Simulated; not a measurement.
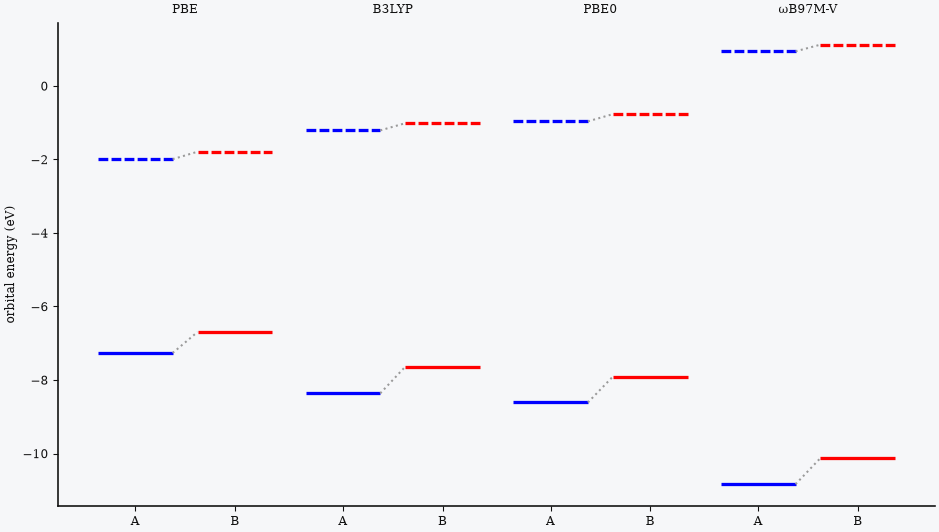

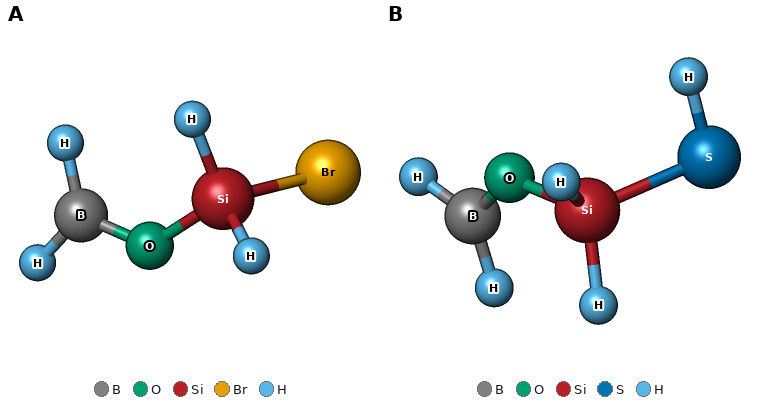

One change: A, BSiH₄OBr (SMILES BO[SiH2]Br), becomes B, BSiH₅SO (SMILES BO[SiH2]S). Br on Si is replaced by SH. HOMO (solid) and LUMO (dashed) computed in def2-TZVPP at PBE0-D4/def2-TZVP geometries, both minima by their frequencies, gas phase. Empty levels above zero depend strongly on the basis.

**What does the change do to HOMO and LUMO?**

PBE: the HOMO rises by 0.57 eV, the LUMO rises by 0.20 eV, and the separation goes from 5.27 to 4.90 eV. B3LYP: the HOMO rises by 0.72 eV, the LUMO rises by 0.20 eV, and the separation goes from 7.15 to 6.63 eV. PBE0: the HOMO rises by 0.70 eV, the LUMO rises by 0.20 eV, and the separation goes from 7.65 to 7.14 eV. ωB97M-V: the HOMO rises by 0.71 eV, the LUMO rises by 0.18 eV, and the separation goes from 11.78 to 11.25 eV.

**Do the functionals agree on the effect?**

They agree on the direction for both levels; the HOMO shift lies between 0.57 and 0.72 eV and the LUMO shift between 0.18 and 0.20 eV, while the separations themselves differ by up to 6.5 eV between functionals.

Known limits of this run: one conformer of each flexible molecule.
